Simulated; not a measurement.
## Single-point calculation of CuH₂ (charge −1) (part 1 of 2)

CuH₂, charge −1, computed with CCSD(T)/STO-3G, UHF.

A bond length was changed on purpose from its optimised value. The run did not end well.

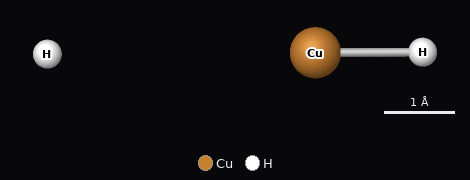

Figure 1. The structure (ball-and-stick view, seen at a tilt). Sticks mark near contacts.

**The input**
```yaml
crystal:
  periodic: [false, false, false]
  atoms:
    - {symbol: Cu, position_ang: [-0.025715, -0.032160, 2.329018]}
    - {symbol: H, position_ang: [-0.043445, -0.053930, 3.881668]}
    - {symbol: H, position_ang: [0.017410, 0.021590, -1.552670]}
basis:
  gaussian: {orbitals: STO-3G}
total_charge: -1
magnetization: {spin_polarized: true, initial_magnetization: 0}
correlation: {method: ccsd_t, frozen_orbitals: {Cu: 5, H: 0}}
accuracy: high
scf: {omitted_lower_state_checks: [cluster_reference, increment]}
```

Hardware: 1 thread of Arm Neoverse V1, 24 GiB of memory available, shared host.

Command:
```bash
dft run in.yaml --threads 1 --pin off --max-ram 2610MiB --events-out events.jsonl --progress --plain --runs-dir runs
```

**Log**
```
Functional definition: HF
  name "HF"
  exchange = exact_x
  correlation = 0
these checks for a lower state are left out or cut short: cluster_reference, increment
224 factors; integrals over basis functions are off by at most 8.0e-9 eV
mean field evaluation 1: about -43801.8631 eV, gradient 8.2e1 eV
mean field evaluation 2: about -43807.5121 eV, gradient 8.1e1 eV
mean field evaluation 4: about -43958.7344 eV, gradient 9.3e1 eV
mean field evaluation 8: about -44041.5117 eV, gradient 3.3e1 eV
mean field evaluation 16: about -44110.2864 eV, gradient 1.4e0 eV
mean field evaluation 32: about -44110.8904 eV, gradient 5.4e-4 eV
mean field evaluation 64: about -44118.7893 eV, gradient 5.6e-2 eV
mean field evaluation 96: about -44118.7900 eV, gradient 7.7e-9 eV
mean field evaluation 128: about -44118.7900 eV, gradient 1.2e-5 eV
mean field evaluation 160: about -44118.7899 eV, gradient 9.4e-3 eV
mean field evaluation 192: about -44118.4470 eV, gradient 3.2e0 eV
mean field evaluation 224: about -44122.2199 eV, gradient 2.2e-1 eV
mean field evaluation 256: about -44120.3247 eV, gradient 6.4e-5 eV
mean field evaluation 288: about -44118.7717 eV, gradient 2.3e-1 eV
mean field evaluation 320: about -44122.2076 eV, gradient 1.3e-2 eV
mean field evaluation 352: about -44102.9002 eV, gradient 1.4e1 eV
mean field evaluation 384: about -44118.2331 eV, gradient 1.7e0 eV
mean field evaluation 416: about -44108.6446 eV, gradient 4.3e-7 eV
mean field evaluation 448: about -44122.2076 eV, gradient 2.9e-8 eV
mean field evaluation 480: about -44120.7720 eV, gradient 9.0e0 eV
mean field evaluation 512: about -44122.0622 eV, gradient 5.7e-2 eV
mean field evaluation 544: about -44122.2076 eV, gradient 2.7e-4 eV
mean field evaluation 576: about -44122.2151 eV, gradient 4.8e-1 eV
mean field evaluation 608: about -44122.2238 eV, gradient 9.1e-6 eV
mean field evaluation 640: about -44122.2231 eV, gradient 6.9e-2 eV
mean field evaluation 672: about -44122.2238 eV, gradient 5.7e-7 eV
mean field evaluation 704: about -44103.5722 eV, gradient 1.6e1 eV
mean field evaluation 736: about -44109.6269 eV, gradient 1.1e1 eV
mean field evaluation 768: about -44109.4323 eV, gradient 2.7e0 eV
mean field evaluation 800: about -44115.0583 eV, gradient 1.3e0 eV
mean field evaluation 832: about -44118.6128 eV, gradient 4.7e-1 eV
mean field -44122.22382953 eV, -1621.4618186177 hartree, gradient 3.0e-8 eV, S^2 3.010866; 27 other end points of the search recorded, 0 dependent functions left out
5 core orbitals not correlated: weight in the atoms' cores, before any rotation towards them, 1.000 or more for the frozen orbitals, at most 0.000 for the correlated occupied ones
reference -44122.22382953 eV, -1621.4618186177 hartree; 11, 11 occupied and 4, 4 virtual orbitals, 224 factors
second order -0.51820429 eV of doubles, -0.00000000 eV of singles
cycle   1  -0.67576662 eV  change   -1.6e-1 eV  update   3.3e-2
cycle   2  -0.76373163 eV  change   -8.8e-2 eV  update   1.5e-2
cycle   3  -0.76755682 eV  change   -3.8e-3 eV  update   6.5e-3
cycle   4  -0.77487441 eV  change   -7.3e-3 eV  update   4.7e-3
cycle   5  -0.77830183 eV  change   -3.4e-3 eV  update   4.0e-3
cycle   6  -0.78095843 eV  change   -2.7e-3 eV  update   3.6e-3
cycle   7  -0.78286027 eV  change   -1.9e-3 eV  update   3.5e-3
cycle   8  -0.78415461 eV  change   -1.3e-3 eV  update   3.4e-3
cycle   9  -0.78473230 eV  change   -5.8e-4 eV  update   3.4e-3
cycle  10  -0.79573217 eV  change   -1.1e-2 eV  update   3.4e-3
cycle  11  -0.80846936 eV  change   -1.3e-2 eV  update   3.4e-3
cycle  12  -0.86481247 eV  change   -5.6e-2 eV  update   3.3e-3
cycle  13  -0.89968923 eV  change   -3.5e-2 eV  update   3.0e-3
cycle  14  -0.95488852 eV  change   -5.5e-2 eV  update   2.6e-3
cycle  15  -0.95642377 eV  change   -1.5e-3 eV  update   2.2e-3
cycle  16  -1.04373737 eV  change   -8.7e-2 eV  update   1.8e-3
cycle  17  -1.00904975 eV  change    3.5e-2 eV  update   2.0e-3
cycle  18  -1.01723217 eV  change   -8.2e-3 eV  update   1.0e-3
cycle  19  -1.01233152 eV  change    4.9e-3 eV  update   8.6e-4
cycle  20  -1.01165584 eV  change    6.8e-4 eV  update   7.9e-4
cycle  21  -1.01823560 eV  change   -6.6e-3 eV  update   7.8e-4
cycle  22  -1.01516941 eV  change    3.1e-3 eV  update   7.2e-4
cycle  23  -1.02206155 eV  change   -6.9e-3 eV  update   7.3e-4
cycle  24  -1.02322087 eV  change   -1.2e-3 eV  update   6.7e-4
cycle  25  -1.02474054 eV  change   -1.5e-3 eV  update   6.4e-4
cycle  26  -1.02563020 eV  change   -8.9e-4 eV  update   5.9e-4
cycle  27  -1.02909555 eV  change   -3.5e-3 eV  update   4.6e-4
cycle  28  -1.02974767 eV  change   -6.5e-4 eV  update   3.5e-4
cycle  29  -1.03062311 eV  change   -8.8e-4 eV  update   2.7e-4
cycle  30  -1.03115696 eV  change   -5.3e-4 eV  update   2.2e-4
cycle  31  -1.03077145 eV  change    3.9e-4 eV  update   2.0e-4
cycle  32  -1.03041205 eV  change    3.6e-4 eV  update   1.8e-4
cycle  33  -1.03040085 eV  change    1.1e-5 eV  update   1.8e-4
cycle  34  -1.03069278 eV  change   -2.9e-4 eV  update   1.7e-4
cycle  35  -1.03078016 eV  change   -8.7e-5 eV  update   1.7e-4
cycle  36  -1.03079246 eV  change   -1.2e-5 eV  update   1.7e-4
cycle  37  -1.03074182 eV  change    5.1e-5 eV  update   1.7e-4
cycle  38  -1.03068136 eV  change    6.0e-5 eV  update   1.7e-4
cycle  39  -1.03063576 eV  change    4.6e-5 eV  update   1.7e-4
cycle  40  -1.03055014 eV  change    8.6e-5 eV  update   1.7e-4
cycle  41  -1.03042278 eV  change    1.3e-4 eV  update   1.7e-4
cycle  42  -1.03025955 eV  change    1.6e-4 eV  update   1.7e-4
cycle  43  -1.03017394 eV  change    8.6e-5 eV  update   1.7e-4
cycle  44  -1.03014772 eV  change    2.6e-5 eV  update   1.6e-4
cycle  45  -1.03016147 eV  change   -1.4e-5 eV  update   1.6e-4
cycle  46  -1.03034182 eV  change   -1.8e-4 eV  update   1.6e-4
cycle  47  -1.03059018 eV  change   -2.5e-4 eV  update   1.6e-4
cycle  48  -1.03095402 eV  change   -3.6e-4 eV  update   1.6e-4
cycle  49  -1.03160295 eV  change   -6.5e-4 eV  update   1.5e-4
cycle  50  -1.03213895 eV  change   -5.4e-4 eV  update   1.4e-4
cycle  51  -1.03275218 eV  change   -6.1e-4 eV  update   1.3e-4
cycle  52  -1.03322643 eV  change   -4.7e-4 eV  update   1.2e-4
cycle  53  -1.03341074 eV  change   -1.8e-4 eV  update   1.1e-4
cycle  54  -1.03345808 eV  change   -4.7e-5 eV  update   1.0e-4
cycle  55  -1.03339921 eV  change    5.9e-5 eV  update   9.5e-5
cycle  56  -1.03318182 eV  change    2.2e-4 eV  update   9.2e-5
cycle  57  -1.03293981 eV  change    2.4e-4 eV  update   8.8e-5
cycle  58  -1.03244068 eV  change    5.0e-4 eV  update   8.4e-5
cycle  59  -1.03173453 eV  change    7.1e-4 eV  update   7.4e-5
cycle  60  -1.03128041 eV  change    4.5e-4 eV  update   6.2e-5
cycle  61  -1.03090397 eV  change    3.8e-4 eV  update   5.3e-5
cycle  62  -1.03066832 eV  change    2.4e-4 eV  update   4.5e-5
cycle  63  -1.03057911 eV  change    8.9e-5 eV  update   4.0e-5
cycle  64  -1.03054917 eV  change    3.0e-5 eV  update   3.8e-5
cycle  65  -1.03053129 eV  change    1.8e-5 eV  update   3.8e-5
cycle  66  -1.03053260 eV  change   -1.3e-6 eV  update   3.7e-5
cycle  67  -1.03053968 eV  change   -7.1e-6 eV  update   3.6e-5
cycle  68  -1.03056970 eV  change   -3.0e-5 eV  update   3.6e-5
cycle  69  -1.03061423 eV  change   -4.5e-5 eV  update   3.5e-5
cycle  70  -1.03066720 eV  change   -5.3e-5 eV  update   3.4e-5
cycle  71  -1.03075382 eV  change   -8.7e-5 eV  update   3.3e-5
cycle  72  -1.03081358 eV  change   -6.0e-5 eV  update   3.2e-5
cycle  73  -1.03083885 eV  change   -2.5e-5 eV  update   3.1e-5
cycle  74  -1.03085251 eV  change   -1.4e-5 eV  update   3.1e-5
cycle  75  -1.03085735 eV  change   -4.8e-6 eV  update   3.1e-5
cycle  76  -1.03085224 eV  change    5.1e-6 eV  update   3.0e-5
cycle  77  -1.03084966 eV  change    2.6e-6 eV  update   3.0e-5
cycle  78  -1.03084719 eV  change    2.5e-6 eV  update   3.0e-5
cycle  79  -1.03085098 eV  change   -3.8e-6 eV  update   3.0e-5
cycle  80  -1.03087950 eV  change   -2.9e-5 eV  update   3.0e-5
cycle  81  -1.03092648 eV  change   -4.7e-5 eV  update   3.0e-5
cycle  82  -1.03095306 eV  change   -2.7e-5 eV  update   3.0e-5
cycle  83  -1.03096557 eV  change   -1.3e-5 eV  update   3.0e-5
cycle  84  -1.03096219 eV  change    3.4e-6 eV  update   3.0e-5
cycle  85  -1.03096246 eV  change   -2.8e-7 eV  update   3.0e-5
cycle  86  -1.03096274 eV  change   -2.8e-7 eV  update   3.0e-5
cycle  87  -1.03096336 eV  change   -6.2e-7 eV  update   3.0e-5
cycle  88  -1.03096067 eV  change    2.7e-6 eV  update   3.0e-5
cycle  89  -1.03095035 eV  change    1.0e-5 eV  update   3.0e-5
cycle  90  -1.03092702 eV  change    2.3e-5 eV  update   3.0e-5
cycle  91  -1.03091768 eV  change    9.3e-6 eV  update   3.0e-5
cycle  92  -1.03093213 eV  change   -1.4e-5 eV  update   3.0e-5
cycle  93  -1.03093884 eV  change   -6.7e-6 eV  update   3.0e-5
cycle  94  -1.03093568 eV  change    3.2e-6 eV  update   3.0e-5
cycle  95  -1.03094549 eV  change   -9.8e-6 eV  update   3.0e-5
cycle  96  -1.03095907 eV  change   -1.4e-5 eV  update   3.0e-5
cycle  97  -1.03101159 eV  change   -5.3e-5 eV  update   3.0e-5
cycle  98  -1.03105959 eV  change   -4.8e-5 eV  update   2.9e-5
cycle  99  -1.03111172 eV  change   -5.2e-5 eV  update   2.9e-5
cycle 100  -1.03120612 eV  change   -9.4e-5 eV  update   2.8e-5
cycle 101  -1.03131779 eV  change   -1.1e-4 eV  update   2.7e-5
cycle 102  -1.03140987 eV  change   -9.2e-5 eV  update   2.5e-5
cycle 103  -1.03144827 eV  change   -3.8e-5 eV  update   2.3e-5
cycle 104  -1.03144934 eV  change   -1.1e-6 eV  update   2.2e-5
cycle 105  -1.03142163 eV  change    2.8e-5 eV  update   2.1e-5
cycle 106  -1.03134156 eV  change    8.0e-5 eV  update   2.0e-5
cycle 107  -1.03121330 eV  change    1.3e-4 eV  update   1.9e-5
cycle 108  -1.03108963 eV  change    1.2e-4 eV  update   1.7e-5
cycle 109  -1.03099679 eV  change    9.3e-5 eV  update   1.5e-5
cycle 110  -1.03089349 eV  change    1.0e-4 eV  update   1.3e-5
cycle 111  -1.03079014 eV  change    1.0e-4 eV  update   1.1e-5
cycle 112  -1.03074369 eV  change    4.6e-5 eV  update   7.4e-6
cycle 113  -1.03073610 eV  change    7.6e-6 eV  update   6.1e-6
cycle 114  -1.03073664 eV  change   -5.4e-7 eV  update   5.8e-6
cycle 115  -1.03074478 eV  change   -8.1e-6 eV  update   5.6e-6
cycle 116  -1.03076409 eV  change   -1.9e-5 eV  update   5.4e-6
cycle 117  -1.03078943 eV  change   -2.5e-5 eV  update   5.0e-6
cycle 118  -1.03080805 eV  change   -1.9e-5 eV  update   4.7e-6
cycle 119  -1.03081972 eV  change   -1.2e-5 eV  update   4.4e-6
cycle 120  -1.03083317 eV  change   -1.3e-5 eV  update   4.2e-6
cycle 121  -1.03084509 eV  change   -1.2e-5 eV  update   3.7e-6
cycle 122  -1.03084904 eV  change   -3.9e-6 eV  update   3.1e-6
cycle 123  -1.03084923 eV  change   -2.0e-7 eV  update   2.9e-6
cycle 124  -1.03084823 eV  change    1.0e-6 eV  update   2.8e-6
cycle 125  -1.03084361 eV  change    4.6e-6 eV  update   2.8e-6
cycle 126  -1.03083705 eV  change    6.6e-6 eV  update   2.7e-6
cycle 127  -1.03082394 eV  change    1.3e-5 eV  update   2.6e-6
cycle 128  -1.03081405 eV  change    9.9e-6 eV  update   2.5e-6
cycle 129  -1.03079984 eV  change    1.4e-5 eV  update   2.4e-6
cycle 130  -1.03078818 eV  change    1.2e-5 eV  update   2.1e-6
cycle 131  -1.03078187 eV  change    6.3e-6 eV  update   1.8e-6
cycle 132  -1.03078048 eV  change    1.4e-6 eV  update   1.7e-6
cycle 133  -1.03078048 eV  change  -8.0e-10 eV  update   1.6e-6
cycle 134  -1.03078130 eV  change   -8.3e-7 eV  update   1.6e-6
cycle 135  -1.03078387 eV  change   -2.6e-6 eV  update   1.5e-6
cycle 136  -1.03078737 eV  change   -3.5e-6 eV  update   1.4e-6
cycle 137  -1.03079342 eV  change   -6.1e-6 eV  update   1.4e-6
cycle 138  -1.03079865 eV  change   -5.2e-6 eV  update   1.3e-6
cycle 139  -1.03080450 eV  change   -5.9e-6 eV  update   1.2e-6
cycle 140  -1.03080864 eV  change   -4.1e-6 eV  update   1.1e-6
cycle 141  -1.03081142 eV  change   -2.8e-6 eV  update   1.0e-6
cycle 142  -1.03081285 eV  change   -1.4e-6 eV  update   1.0e-6
cycle 143  -1.03081465 eV  change   -1.8e-6 eV  update   9.7e-7
cycle 144  -1.03081644 eV  change   -1.8e-6 eV  update   9.2e-7
cycle 145  -1.03081753 eV  change   -1.1e-6 eV  update   8.8e-7
cycle 146  -1.03081764 eV  change   -1.1e-7 eV  update   8.6e-7
cycle 147  -1.03081724 eV  change    4.0e-7 eV  update   8.3e-7
cycle 148  -1.03081665 eV  change    5.9e-7 eV  update   8.1e-7
cycle 149  -1.03081614 eV  change    5.1e-7 eV  update   7.9e-7
cycle 150  -1.03081592 eV  change    2.2e-7 eV  update   7.7e-7
```

Timing: the run behind this (3 atoms in its input) lasted 6 s of wall time on one thread of Arm Neoverse V1. The machine was shared with other jobs. The program was a development build.
